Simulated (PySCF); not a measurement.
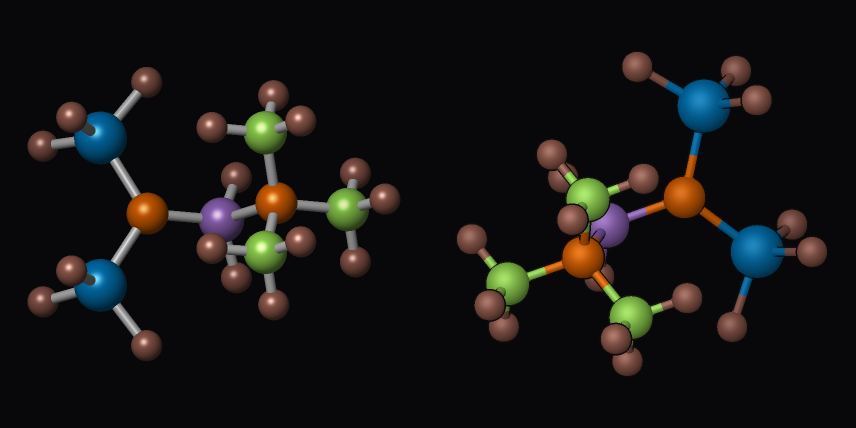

Two views of one molecule. Colours: carbon green, nitrogen orange, boron purple, silicon blue, hydrogen brown.

The computed structure is the end point of a GFN2-xTB optimisation. No frequency run is at hand to confirm it as a minimum.

What is the molecular formula?

C₃H₁₇BN₂Si₂, 25 atoms: 3 carbon, 17 hydrogen, 1 boron, 2 nitrogen and 2 silicon.

How many bonds of each kind are drawn?

9 C–H, 6 Si–H, 3 C–N, 2 B–N, 2 N–Si, 2 B–H.

Which point group does it belong to?

Cs.

More results for the same structure follow; atom numbers are the same in all pictures, views and colours differ.

## Geometry

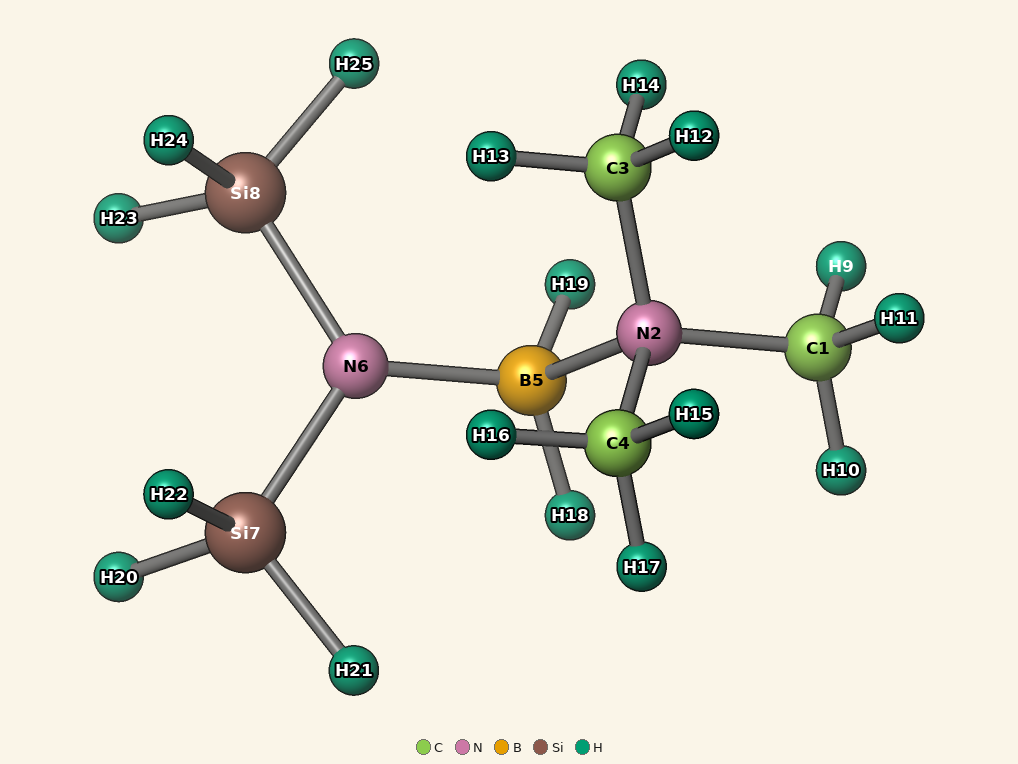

Numbered structure. No frequency run is at hand to confirm it as a minimum.

Give the bond lengths. Leave out bonds to hydrogen.

| bond | length (Å) | order |
| --- | --- | --- |
| C1–N2 | 1.459 | single |
| N2–C3 | 1.458 | single |
| N2–C4 | 1.458 | single |
| N2–B5 | 1.700 | single |
| B5–N6 | 1.512 | single |
| N6–Si7 | 1.728 | single |
| N6–Si8 | 1.728 | single |

## Electronic properties

No frequency run is at hand to confirm it as a minimum. Level of theory: PBE0/pcSseg-1, gas phase (PySCF 2.14.0).

What is the HOMO–LUMO gap?

7.25 eV.

Estimate the HOMO energy (Kohn–Sham orbital).

−6.58 eV.

Estimate the dipole moment.

5.10 D.

## Charges

The questions are on Mulliken charges. No frequency run is at hand to confirm it as a minimum. Level of theory: PBE0/pcSseg-1, gas phase (PySCF 2.14.0).

Which atom carries the highest charge (most positive or least negative)?

Si7, Si8 (0.59 e).

And the lowest?

N6 (−1.01 e).

List the Mulliken charges.

| atom | value (e) |
| --- | --- |
| C1 | −0.09 |
| N2 | −0.65 |
| C3 | −0.11 |
| C4 | −0.11 |
| B5 | 0.13 |
| N6 | −1.01 |
| Si7 | 0.59 |
| Si8 | 0.59 |
| H9 | 0.14 |
| H10 | 0.15 |
| H11 | 0.12 |
| H12 | 0.12 |
| H13 | 0.17 |
| H14 | 0.15 |
| H15 | 0.12 |
| H16 | 0.17 |
| H17 | 0.15 |
| H18 | −0.01 |
| H19 | −0.01 |
| H20 | −0.09 |
| H21 | −0.10 |
| H22 | −0.11 |
| H23 | −0.09 |
| H24 | −0.11 |
| H25 | −0.10 |

## NMR shielding

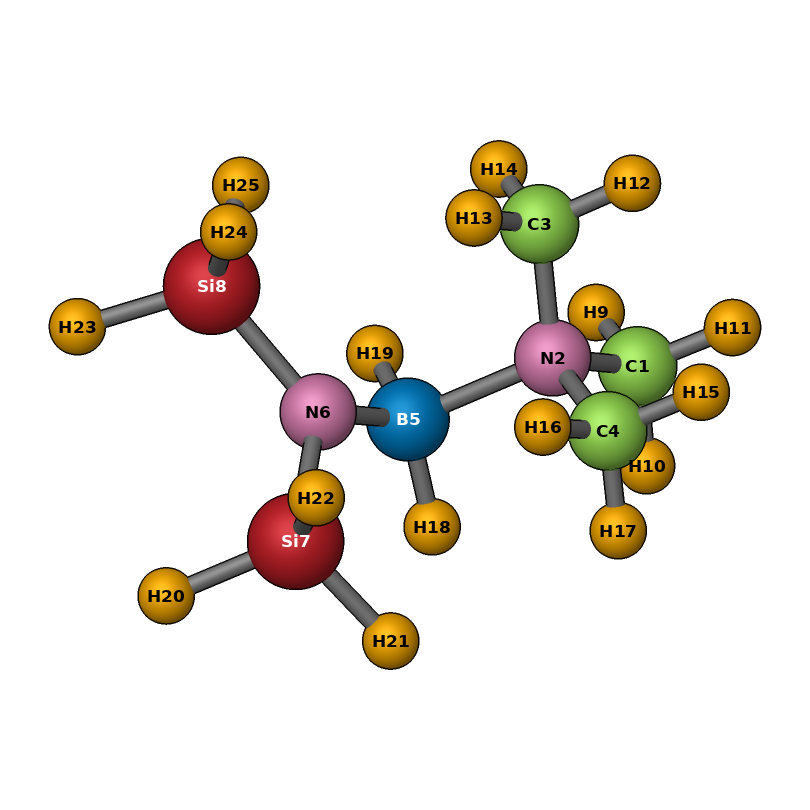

No frequency run is at hand to confirm it as a minimum. Properties computed with GIAO PBE0/pcSseg-1 NMR shielding, non-relativistic, gas phase (PySCF 2.14.0). Principal shieldings σ11 ≤ σ22 ≤ σ33, span Ω = σ33 − σ11, skew κ = 3(σiso − σ22)/Ω.

Give the shielding tensors of the B atoms.

| atom | σ11 | σ22 | σ33 | σiso | Ω | κ |
| --- | --- | --- | --- | --- | --- | --- |
| B5 | 88.3 | 99.4 | 113.5 | 100.4 | 25.2 | 0.12 |

Shieldings and span in ppm.

## Quadrupole coupling

No frequency run is at hand to confirm it as a minimum. Electric field gradients from the ground-state density, PBE0/pcSseg-1 (PySCF 2.14.0), non-relativistic apart from any core potentials.

Give the largest field-gradient component, the quadrupole coupling constant and the asymmetry for 14N at N2 (Q = 20.44 mb), 11B at B5 (Q = 40.59 mb), 14N at N6 (Q = 20.44 mb), 2H at H9 (Q = 2.86 mb), 2H at H11 (Q = 2.86 mb).

| atom | V_zz (a.u.) | e²qQ/h (MHz) | η |
| --- | --- | --- | --- |
| N2 | −0.631 | −3.03 | 0.01 |
| B5 | 0.239 | 2.28 | 0.66 |
| N6 | −0.567 | −2.72 | 0.01 |
| H9 | 0.306 | 0.206 | 0.07 |
| H11 | 0.296 | 0.199 | 0.08 |

Mulliken values depend strongly on the basis set and can even reverse the polarity of a bond. The geometry is semi-empirical. Around B, Si such bond lengths and angles can be off by a tenth of an ångström or more and by several degrees, and values that hang on the shape move with them.

Cost: the PBE0/pcSseg-1 NMR shielding run behind this (25 atoms in its input) took 54 s of wall time on one thread (processor not recorded).
